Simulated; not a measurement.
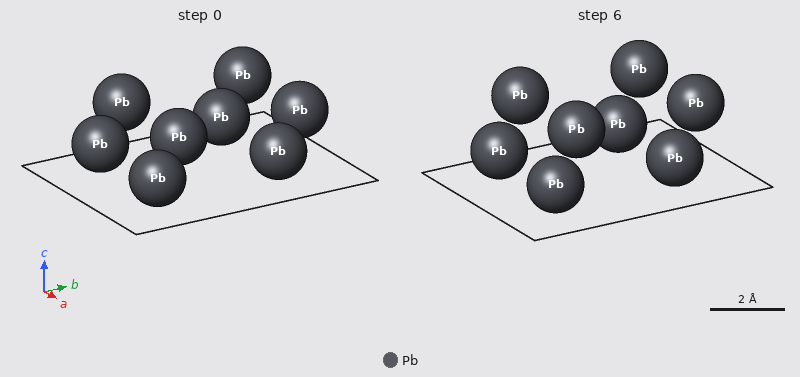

The structure of a slab of composition Pb (coarse preliminary run) before (left) and after (right) a relaxation, at one scale.

Style: spheres-only. Shown: the 2 × 2 repeat of the cell, outlined in the plane, without the vacuum, slightly off an axis.

Theory: DFT PBE+D3(BJ), scalar-relativistic, plane waves, PAW. (plane-wave cutoff 420 eV; k-point mesh 6 × 6 × 1; occupations gaussian; smearing width 0.1 eV; no spin polarisation; cell and atoms relaxed; force threshold 0.05 eV/Å; at most 80 steps)

What changed between the two?

Answer. After 5 accepted moves (6 points after the start) the energy has fallen by 0.121 eV per cell of the calculation. Largest force component: 0.74 eV/Å at the start, 0.0014 eV/Å at the end. The SCF was repeated once at an unchanged geometry on a basis and grid sized afresh for the cell, which shifted the energy by 0.2 meV per cell of the calculation at most. The largest moves relative to the cell and the layer's centre, 0.19 Å, are those of Pb atoms. In the plane the drawn cell goes a 9.911 → 9.767 Å (−1.4 %), b 9.911 → 9.767 Å (−1.4 %). Some distances before and after: Pb–Pb 2.920 → 2.982 Å. Among the angles between lasting bonds that change: Pb–Pb–Pb 116.1° → 109.9°. The run took roughly 50 core-seconds on a shared host.
